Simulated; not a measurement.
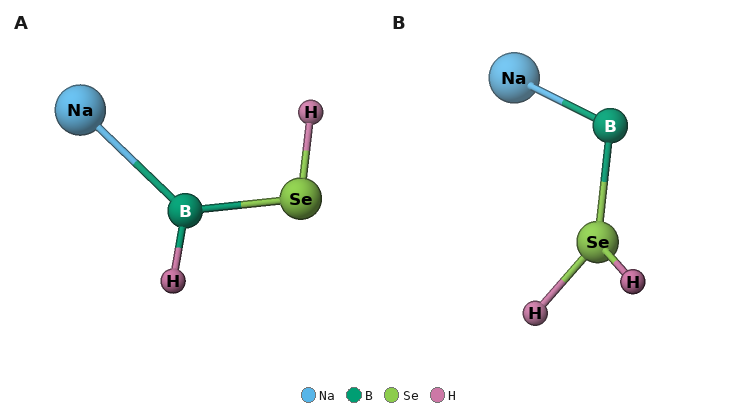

2 stationary structures of one formula. Geometries: PBE0-D4/def2-TZVP. Electronic energies: RHF-CCSD(T) (frozen core)/def2-TZVPP, without zero-point energy. No frequency run is at hand to confirm each as a minimum.

**Which is lowest in energy, and by how much?**

A is lowest (Cs); B lies 352.4 kJ/mol above it (C1).

Give E(B) − E(A) in kJ/mol at these levels too: ωB97M-V/def2-TZVPP; RHF-CCSD(T) (frozen core)/def2-TZVPP; PBE0-D4/def2-TZVPP; PBE0-D4/def2-TZVP; PBE-D4/def2-TZVPP; B3LYP-D4/def2-TZVPP; r2SCAN-D4/def2-TZVPP.

| level | E(B) − E(A) (kJ/mol) |
| --- | --- |
| ωB97M-V/def2-TZVPP | +371.2 |
| RHF-CCSD(T) (frozen core)/def2-TZVPP | +352.4 |
| PBE0-D4/def2-TZVPP | +351.2 |
| PBE0-D4/def2-TZVP | +351.3 |
| PBE-D4/def2-TZVPP | +328.1 |
| B3LYP-D4/def2-TZVPP | +353.0 |
| r2SCAN-D4/def2-TZVPP | +344.4 |

Run times: 14 timed runs behind this (inputs of 5 atoms) needed 3 to 81 s of wall time each (median 6.5 s), on 2 threads of Arm Neoverse N1. The hosts were shared, and the program was a development build.
